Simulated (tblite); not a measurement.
## C2H7BN2Si: geometry relaxation (part 1 of 2)

The run: geometry relaxation of C2H7BN2Si, SMILES C#CBN[SiH2]N. Method and program: GFN2-xTB geometry optimisation, gas phase (tblite 0.8.0).

It belongs to a series of runs on one base structure; here: H on B replaced by ethynyl.

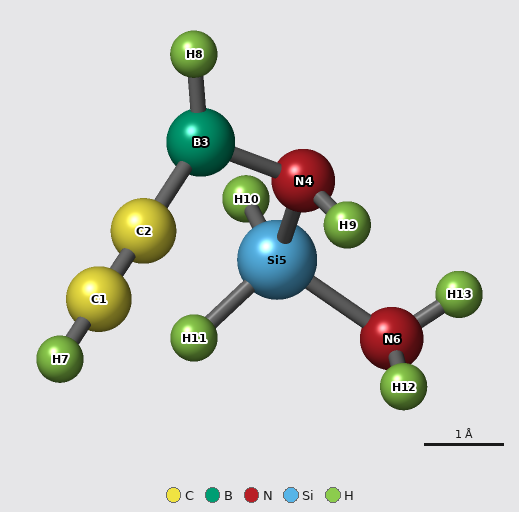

*The input geometry (ball-and-stick view, seen at a tilt; atoms are numbered from 1 in the order of the input).*

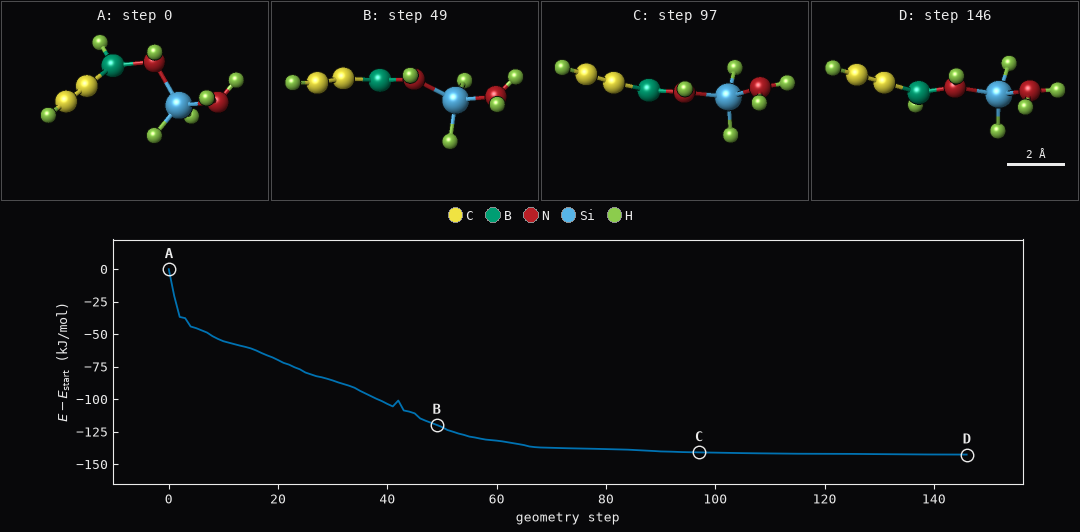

*Frames of the relaxation (ball-and-stick view, seen at a tilt) above the curves, on which the letters mark them (steps are counted from 0).*

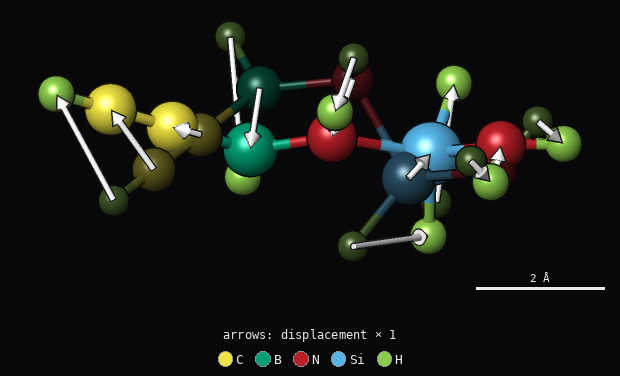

*Start (faint) and end (solid) with the displacements as white arrows, at true length (ball-and-stick view, seen at a tilt). The two geometries are laid on each other by the best rigid fit.*

The largest move after the best rigid fit is that of H8, 2.21 Å. Largest moves by element: H 2.21 Å, C 1.17 Å, N 1.07 Å, B 1.06 Å, Si 0.57 Å. Distances before and after: B3–N4 1.551 → 1.397 Å, Si5–N6 1.796 → 1.725 Å, N6–H12 1.049 → 1.008 Å, C2–B3 1.559 → 1.518 Å. Among the angles that change: B3–N4–Si5 112.0° → 129.4°, N6–Si5–H11 104.0° → 116.6°, Si5–N6–H12 107.6° → 118.8°. After 146 geometry steps the energy has fallen by 142.5 kJ/mol. Largest force component: 2.7 eV/Å at the start, 0.003 eV/Å at the end. (Atoms are counted from 1 in the order of the input.)

The input and output of the run follow.

### Input
```
{"job": {"kind": "relax", "xc": "GFN2-xTB", "basis": "xTB"}, "charge": 0, "multiplicity": 1}
C      2.803100    -0.031600    -1.084000
C      2.093800    -0.331400    -0.147300
B      1.198000    -0.715400     1.069300
N     -0.134200     0.077000     1.110200
Si    -1.278200    -0.486100    -0.118700
N     -2.452600     0.838300    -0.421700
H      3.413200     0.229300    -1.907500
H      1.705300    -1.067200     2.076900
H      0.039900     1.079400     0.938700
H     -1.952200    -1.746200     0.241200
H     -0.561700    -0.639100    -1.418800
H     -1.915700     1.661700    -0.787800
H     -2.963000     1.131900     0.431700
```

The first line tells a small driver script what to run in tblite; the rest is the geometry in Å.

Launched with:
```bash
OMP_NUM_THREADS=1 python <driver script> task.json out
```

### Log
```
step      E/eV     max force
  0    -451.75493    2.702
  1    -451.96886    1.815
  2    -452.13534    1.944
  3    -452.14522    3.688
  4    -452.21170    0.307
  5    -452.22463    0.337
  6    -452.24238    0.497
  7    -452.25985    0.522
  8    -452.28858    0.484
  9    -452.31075    0.462
 10    -452.32906    0.335
 11    -452.34102    0.354
 12    -452.35228    0.281
 13    -452.36376    0.327
 14    -452.37397    0.309
 15    -452.38593    0.303
 16    -452.40278    0.338
 17    -452.42331    0.354
 18    -452.44172    0.355
 19    -452.45817    0.349
 20    -452.47911    0.397
 21    -452.50129    0.471
 22    -452.51538    0.446
 23    -452.53621    0.412
 24    -452.55289    0.489
 25    -452.57828    0.467
 26    -452.59329    0.400
 27    -452.60747    0.307
 28    -452.61632    0.311
 29    -452.62817    0.386
 30    -452.64155    0.443
 31    -452.65692    0.300
 32    -452.67006    0.282
 33    -452.68359    0.410
 34    -452.69980    0.473
 35    -452.72419    0.529
 36    -452.74551    0.678
 37    -452.76779    0.440
 38    -452.78755    0.444
 39    -452.80613    0.514
 40    -452.82853    0.651
 41    -452.84836    1.013
 42    -452.80133    2.854
 43    -452.88055    0.852
 44    -452.88965    0.437
 45    -452.90374    0.301
 46    -452.94398    0.532
 47    -452.96247    0.360
 48    -452.97888    0.395
 49    -452.99520    0.700
 50    -453.01279    0.756
 51    -453.03642    0.694
 52    -453.04978    0.735
 53    -453.06419    0.438
 54    -453.07505    0.327
 55    -453.08870    0.297
 56    -453.09575    0.515
 57    -453.10476    0.471
 58    -453.11262    0.408
 59    -453.11682    0.169
 60    -453.12098    0.184
 61    -453.12645    0.253
 62    -453.13363    0.252
 63    -453.14016    0.589
 64    -453.14845    0.356
 65    -453.15635    0.493
 66    -453.16757    0.323
 67    -453.17268    0.152
 68    -453.17556    0.133
 69    -453.17686    0.107
 70    -453.17787    0.116
 71    -453.17916    0.102
 72    -453.18062    0.088
 73    -453.18164    0.106
 74    -453.18238    0.140
 75    -453.18310    0.129
 76    -453.18396    0.091
 77    -453.18501    0.090
 78    -453.18613    0.129
 79    -453.18712    0.124
 80    -453.18790    0.087
 81    -453.18861    0.079
 82    -453.18958    0.111
 83    -453.19098    0.184
 84    -453.19285    0.228
 85    -453.19496    0.185
 86    -453.19698    0.096
 87    -453.19897    0.123
 88    -453.20178    0.162
 89    -453.20412    0.136
 90    -453.20691    0.170
 91    -453.20774    0.231
 92    -453.20895    0.121
 93    -453.21098    0.154
 94    -453.21213    0.149
 95    -453.21293    0.126
 96    -453.21346    0.094
 97    -453.21404    0.105
 98    -453.21475    0.102
 99    -453.21556    0.135
100    -453.21642    0.132
101    -453.21763    0.107
102    -453.21881    0.079
103    -453.21966    0.062
104    -453.22009    0.054
105    -453.22035    0.059
106    -453.22065    0.055
107    -453.22138    0.063
108    -453.22205    0.069
109    -453.22263    0.094
110    -453.22300    0.079
111    -453.22336    0.089
112    -453.22391    0.056
113    -453.22462    0.059
114    -453.22511    0.045
115    -453.22530    0.042
116    -453.22538    0.031
117    -453.22548    0.043
118    -453.22565    0.034
119    -453.22580    0.052
120    -453.22589    0.023
121    -453.22594    0.018
122    -453.22599    0.019
123    -453.22607    0.029
124    -453.22626    0.042
125    -453.22661    0.059
126    -453.22715    0.058
127    -453.22770    0.045
128    -453.22802    0.035
129    -453.22817    0.030
130    -453.22830    0.030
131    -453.22850    0.034
132    -453.22889    0.066
133    -453.22941    0.054
134    -453.22985    0.078
135    -453.23022    0.039
136    -453.23054    0.038
137    -453.23082    0.033
138    -453.23099    0.039
139    -453.23120    0.041
140    -453.23139    0.030
141    -453.23148    0.053
142    -453.23164    0.045
143    -453.23174    0.037
144    -453.23183    0.020
145    -453.23186    0.011
146    -453.23187    0.004
```

### Trajectory as extended XYZ (Å, eV, eV/Å), 36 of the 147 frames kept, from step=0 to step=146
```
13
Properties=species:S:1:pos:R:3:forces:R:3 step=0 energy=-451.75493
C     2.8031   -0.0316   -1.0840   -0.4220  -0.2000   0.4880
C     2.0938   -0.3314   -0.1473   -0.0150  -0.4820   0.3070
B     1.1980   -0.7154    1.0693   -0.3200   2.6640  -0.3190
N    -0.1342    0.0770    1.1102    1.0980  -1.0900  -0.7350
Si   -1.2782   -0.4861   -0.1187   -0.3610   0.9230  -0.2380
N    -2.4526    0.8383   -0.4217    1.2140   0.1380   0.6300
H     3.4132    0.2293   -1.9075   -0.1260   0.0000   0.1660
H     1.7053   -1.0672    2.0769   -0.4210  -0.4650  -0.3820
H     0.0399    1.0794    0.9387    0.0680  -0.7850   0.1790
H    -1.9522   -1.7462    0.2412    0.1390   0.3600   0.1380
H    -0.5617   -0.6391   -1.4188   -0.3510  -0.0200   0.1820
H    -1.9157    1.6617   -0.7878   -0.9650  -0.8580   0.4910
H    -2.9630    1.1319    0.4317    0.4620  -0.1830  -0.9080
13
Properties=species:S:1:pos:R:3:forces:R:3 step=4 energy=-452.21170
C     2.7876   -0.0395   -1.0685    0.1780   0.0720  -0.2390
C     2.1007   -0.3539   -0.1314    0.0850   0.0500   0.2550
B     1.2178   -0.5778    1.0786    0.1060   0.1750   0.1110
N    -0.1029    0.0307    1.0573    0.2160  -0.1190   0.0470
Si   -1.2755   -0.4631   -0.1272    0.0980  -0.2050  -0.1560
N    -2.3953    0.8264   -0.3858    0.0500  -0.0510   0.0380
H     3.3982    0.2242   -1.8877   -0.0650  -0.0700   0.0460
H     1.6643   -1.0939    2.0358   -0.2130  -0.1940  -0.0560
H     0.0437    1.0275    0.9525   -0.0360   0.0610   0.0600
H    -1.9406   -1.7094    0.2528    0.0090   0.1840   0.1840
H    -0.5902   -0.6394   -1.4121   -0.1600  -0.0340  -0.2170
H    -1.9597    1.6444   -0.7778   -0.0850   0.1910  -0.1760
H    -2.9525    1.1244    0.3957   -0.1840  -0.0600   0.1030
13
Properties=species:S:1:pos:R:3:forces:R:3 step=8 energy=-452.28858
C     2.7966   -0.0370   -1.0750   -0.0900  -0.0260   0.3120
C     2.1632   -0.3230   -0.0886    0.3450   0.3200  -0.0710
B     1.2673   -0.5212    1.1081   -0.1500  -0.4560  -0.0640
N    -0.0698    0.0144    1.0413   -0.0820   0.2210  -0.1470
Si   -1.2410   -0.4765   -0.1561   -0.1070   0.3900   0.1150
N    -2.3645    0.8311   -0.3605    0.0250   0.0900  -0.0050
H     3.3943    0.2078   -1.8983    0.0990  -0.0320  -0.2480
H     1.5992   -1.1647    2.0221    0.0720  -0.1640   0.1460
H     0.0290    1.0208    0.9730   -0.0500   0.0690  -0.0130
H    -1.9421   -1.6618    0.3163    0.0110   0.0040   0.1000
H    -0.6412   -0.6526   -1.4835   -0.0780  -0.0480  -0.0640
H    -2.0101    1.6686   -0.8123   -0.1860  -0.2350   0.1390
H    -2.9853    1.0946    0.3957    0.1900  -0.1340  -0.2000
13
Properties=species:S:1:pos:R:3:forces:R:3 step=13 energy=-452.36376
C     2.8308   -0.0199   -1.0555    0.1020   0.0510   0.0620
C     2.2588   -0.2380   -0.0150   -0.0490  -0.0470   0.0730
B     1.2759   -0.5664    1.1021    0.0960   0.1570   0.0330
N    -0.0370    0.0358    0.9991    0.1580   0.0030   0.0510
Si   -1.2277   -0.4498   -0.1652    0.0050  -0.0910  -0.0310
N    -2.3531    0.8315   -0.3568   -0.2030   0.0000  -0.1100
H     3.3894    0.1755   -1.9317   -0.0830  -0.0470   0.1450
H     1.5545   -1.2609    2.0185   -0.0970  -0.0430  -0.3090
H     0.0228    1.0464    0.9822    0.1880   0.0040  -0.0940
H    -1.9282   -1.6022    0.3845   -0.0100  -0.0660   0.0370
H    -0.7132   -0.6715   -1.5282   -0.0130  -0.0240   0.0920
H    -2.0813    1.6726   -0.8319    0.0250   0.0860  -0.0740
H    -2.9963    1.0475    0.3801   -0.1170   0.0170   0.1260
13
Properties=species:S:1:pos:R:3:forces:R:3 step=17 energy=-452.42331
C     2.8992    0.0160   -0.9744    0.0180  -0.0230  -0.1040
C     2.3687   -0.1474    0.0954    0.0560   0.0130   0.0150
B     1.3157   -0.5526    1.0941   -0.1040  -0.0220   0.0880
N     0.0340    0.0669    0.9318   -0.2360   0.1350   0.1140
Si   -1.2285   -0.4239   -0.1570   -0.1750   0.1610   0.1380
N    -2.4045    0.8213   -0.3860    0.0110  -0.0440   0.1640
H     3.3534    0.1180   -1.9162    0.1920   0.0960   0.0020
H     1.4679   -1.4055    1.8800   -0.0010  -0.1950  -0.0900
H     0.1046    1.0739    0.9448    0.1620   0.1540  -0.2750
H    -1.9030   -1.5443    0.4719   -0.0870  -0.1560   0.0830
H    -0.8061   -0.7046   -1.5234    0.1800  -0.0550  -0.1400
H    -2.1736    1.6828   -0.8609   -0.0190  -0.1730   0.1060
H    -3.0321    1.0000    0.3822    0.0020   0.1070  -0.1000
13
Properties=species:S:1:pos:R:3:forces:R:3 step=21 energy=-452.50129
C     2.9556    0.0389   -0.9100   -0.2600  -0.0980   0.2930
C     2.4215   -0.0997    0.1674   -0.0100   0.0430  -0.3290
B     1.2978   -0.5428    1.0867   -0.0830  -0.1430  -0.1480
N     0.0457    0.1401    0.9231    0.2200   0.0880  -0.1090
Si   -1.2731   -0.3980   -0.1064    0.2960  -0.3630  -0.0500
N    -2.4854    0.7941   -0.3931    0.1840   0.0550   0.1640
H     3.3759    0.1058   -1.8723    0.2500   0.1250   0.1000
H     1.4130   -1.5402    1.6993   -0.2000   0.0670  -0.0550
H     0.2465    1.1312    0.8040   -0.2250  -0.1170  -0.2260
H    -1.9023   -1.5650    0.5292    0.0790   0.2350   0.0130
H    -0.8064   -0.7347   -1.4803   -0.0470   0.1110   0.3100
H    -2.2169    1.6514   -0.8530   -0.0250  -0.0640  -0.0380
H    -3.0762    1.0195    0.3876   -0.1800   0.0620   0.0730
13
Properties=species:S:1:pos:R:3:forces:R:3 step=25 energy=-452.57828
C     2.9513    0.0331   -0.9064    0.1410   0.0660  -0.1090
C     2.4126   -0.0877    0.1650   -0.0860  -0.2130   0.1030
B     1.2811   -0.5531    1.0616    0.1090  -0.2850   0.0520
N     0.0660    0.1688    0.9060   -0.0620  -0.0670  -0.0900
Si   -1.2520   -0.4211   -0.0831   -0.2350   0.2820   0.2170
N    -2.4612    0.7862   -0.3323    0.0250   0.1800   0.0160
H     3.4480    0.1378   -1.8286    0.1330   0.0900   0.0690
H     1.3455   -1.5908    1.6420   -0.1490   0.3860  -0.2160
H     0.2485    1.1436    0.6936   -0.0380  -0.0020  -0.0840
H    -1.8983   -1.5455    0.5648   -0.0100  -0.0930   0.1650
H    -0.7966   -0.7287   -1.4350    0.0670  -0.0460  -0.1500
H    -2.2320    1.6196   -0.8556    0.0160  -0.1470   0.0080
H    -3.1174    1.0383    0.3904    0.0890  -0.1510   0.0190
13
Properties=species:S:1:pos:R:3:forces:R:3 step=29 energy=-452.62817
C     2.9883    0.0481   -0.8773    0.1850   0.0600   0.0420
C     2.4290   -0.1037    0.1799    0.1550  -0.1990  -0.0620
B     1.2705   -0.5685    1.0277   -0.1510   0.1940  -0.2080
N     0.0954    0.2041    0.8574   -0.0990  -0.0960   0.0150
Si   -1.2776   -0.4039   -0.0248    0.0070  -0.3110  -0.2280
N    -2.4698    0.7965   -0.2811   -0.0360  -0.0640  -0.0570
H     3.5425    0.1790   -1.7602    0.1150   0.0960  -0.0190
H     1.2291   -1.6278    1.5076   -0.0110  -0.0820   0.1580
H     0.2855    1.1490    0.5496    0.0830   0.1070   0.0590
H    -1.8902   -1.5418    0.6502    0.0430   0.0880   0.1010
H    -0.7947   -0.7382   -1.3868   -0.1700  -0.0080   0.1350
H    -2.2556    1.5793   -0.8698   -0.0700   0.1540  -0.0260
H    -3.1567    1.0284    0.4098   -0.0520   0.0620   0.0900
13
Properties=species:S:1:pos:R:3:forces:R:3 step=33 energy=-452.68359
C     3.0869    0.0816   -0.8388    0.1340  -0.0710   0.0150
C     2.4987   -0.1732    0.1843   -0.2880   0.0080  -0.1300
B     1.2503   -0.5840    0.9510    0.1340  -0.0560  -0.0070
N     0.1011    0.2149    0.7819    0.1490   0.0560  -0.0870
Si   -1.3123   -0.4230   -0.0196    0.0030   0.2440   0.1760
N    -2.4774    0.8113   -0.2530   -0.0950  -0.1150  -0.0030
H     3.6575    0.2395   -1.7126    0.0920   0.0730   0.1810
H     1.1130   -1.6379    1.4380    0.1330  -0.0680   0.0550
H     0.3070    1.1587    0.4778   -0.0370   0.0320   0.0150
H    -1.8688   -1.5012    0.7819   -0.0440   0.0230   0.0200
H    -0.8638   -0.7643   -1.3596   -0.0880  -0.2340  -0.3250
H    -2.3161    1.5767   -0.8869   -0.1180  -0.0470   0.1800
H    -3.1806    1.0013    0.4380    0.0250   0.1570  -0.0900
13
Properties=species:S:1:pos:R:3:forces:R:3 step=38 energy=-452.78755
C     3.2844    0.0935   -0.7433   -0.2020  -0.0680  -0.0250
C     2.4962   -0.2820    0.0900    0.3550   0.2260  -0.1420
B     1.2244   -0.6387    0.8141    0.0410   0.0220   0.0310
N     0.1489    0.2513    0.6301   -0.1690  -0.0730   0.1100
Si   -1.3479   -0.4023    0.0294   -0.1760  -0.1360  -0.3580
N    -2.5638    0.7825   -0.2159   -0.0990  -0.0220   0.0460
H     3.9192    0.3869   -1.5303    0.1920  -0.0240   0.1540
H     1.0074   -1.6693    1.3221    0.1130  -0.0500   0.0080
H     0.3609    1.1920    0.3238    0.0740  -0.0870  -0.0480
H    -1.8423   -1.4154    0.9698    0.0320   0.2040  -0.1380
H    -1.0253   -0.8970   -1.3454   -0.2570   0.0190   0.3370
H    -2.4348    1.5515   -0.8432    0.1470   0.0970  -0.2170
H    -3.2319    1.0474    0.4810   -0.0500  -0.1090   0.2410
13
Properties=species:S:1:pos:R:3:forces:R:3 step=42 energy=-452.80133
C     3.4650    0.1100   -0.6417    1.2290   0.6500  -1.0570
C     2.5815   -0.2884    0.0349   -2.0880  -0.8010   1.7730
B     1.2510   -0.6664    0.6738   -0.1320  -0.4110  -0.1100
N     0.1765    0.2117    0.4410   -0.1020   0.1890   0.0190
Si   -1.4260   -0.3493    0.0031    0.0430   0.2060   0.5860
N    -2.7178    0.7708   -0.2293    0.2660  -0.1600   0.3940
H     4.1871    0.4723   -1.2818    0.8030   0.2190  -0.4470
H     0.9717   -1.7093    1.1653    0.3440   0.2200  -0.1740
H     0.4510    1.1581    0.2141   -0.1700  -0.0180  -0.2580
H    -1.7861   -1.2164    1.1025   -0.2360  -0.1450   0.2520
H    -1.3449   -1.0577   -1.2389    0.0790  -0.2710  -0.6940
H    -2.5482    1.5456   -0.8483   -0.2260   0.1360   0.1280
H    -3.2652    1.0194    0.5875    0.1900   0.1860  -0.4120
13
Properties=species:S:1:pos:R:3:forces:R:3 step=46 energy=-452.94398
C     3.5247    0.1305   -0.6246    0.3390   0.2170  -0.0020
C     2.5941   -0.2935    0.0150   -0.0490   0.0150  -0.0440
B     1.2297   -0.6989    0.5548    0.0310   0.0030   0.0990
N     0.1777    0.2162    0.3676   -0.0650   0.0010  -0.2180
Si   -1.4459   -0.3594    0.0535    0.1240  -0.2630  -0.0810
N    -2.7041    0.7771   -0.1522    0.0140   0.1640  -0.0780
H     4.3850    0.5248   -1.1176   -0.3890  -0.2870   0.2220
H     0.9421   -1.7271    1.0591    0.3180   0.1130  -0.1780
H     0.4470    1.1367    0.0388   -0.1610  -0.1190  -0.0490
H    -1.7957   -1.1451    1.2200   -0.1290  -0.1220   0.1540
H    -1.4420   -1.1210   -1.2130    0.0380   0.0860   0.1020
H    -2.6241    1.5127   -0.8303   -0.0510   0.0840  -0.0320
H    -3.2928    1.0474    0.6111   -0.0190   0.1070   0.1070
13
Properties=species:S:1:pos:R:3:forces:R:3 step=50 energy=-453.01279
C     3.6035    0.1780   -0.5620   -0.3560  -0.2270   0.6270
C     2.6200   -0.2334    0.0101    0.4680   0.2150  -0.4340
B     1.2460   -0.6953    0.4381    0.0000   0.1350   0.0470
N     0.1636    0.1720    0.2361   -0.0790  -0.2050  -0.1980
Si   -1.4909   -0.3809    0.0726   -0.2300   0.0750   0.1050
N    -2.7263    0.8010   -0.1152    0.0240   0.0810   0.1590
H     4.5482    0.4974   -0.8846    0.1060   0.0660  -0.2040
H     1.0470   -1.7467    0.8886    0.0210  -0.2640   0.0890
H     0.4381    1.0687   -0.1333   -0.2720   0.1800  -0.0590
H    -1.8269   -1.0520    1.3295    0.0160  -0.0260  -0.0720
H    -1.6139   -1.2028   -1.1402    0.1020  -0.0120   0.0350
H    -2.7171    1.5132   -0.8247    0.0520  -0.0430   0.0110
H    -3.2957    1.0812    0.6673    0.1490   0.0260  -0.1050
13
Properties=species:S:1:pos:R:3:forces:R:3 step=54 energy=-453.07505
C     3.6845    0.1999   -0.4726   -0.1230  -0.1400   0.2690
C     2.6380   -0.1931   -0.0211    0.0770   0.1050  -0.0470
B     1.2589   -0.6915    0.3785    0.0850   0.0520  -0.2850
N     0.1404    0.1001    0.0807   -0.1320   0.0420   0.2070
Si   -1.5426   -0.3992    0.0896    0.0980  -0.0530   0.0180
N    -2.7120    0.8414   -0.0769    0.0600   0.1190  -0.0310
H     4.6473    0.4876   -0.7757    0.0630   0.0840  -0.1100
H     1.1412   -1.7737    0.8191   -0.1200   0.0730   0.0140
H     0.3357    1.0461   -0.2269   -0.0670  -0.1640  -0.0580
H    -1.8448   -0.9950    1.3932    0.0220  -0.0280  -0.0870
H    -1.7113   -1.2552   -1.0865    0.0000  -0.1150  -0.0150
H    -2.7666    1.5142   -0.8214    0.1050  -0.0940  -0.0070
H    -3.2732    1.1190    0.7022   -0.0710   0.1180   0.1330
```

Timing: the GFN2-xTB geometry optimisation behind this (13 atoms in its input) took 0.8 s (wall time) on one thread of Arm Neoverse V1, with a peak memory of 0.18 GiB. The host was shared with other jobs.
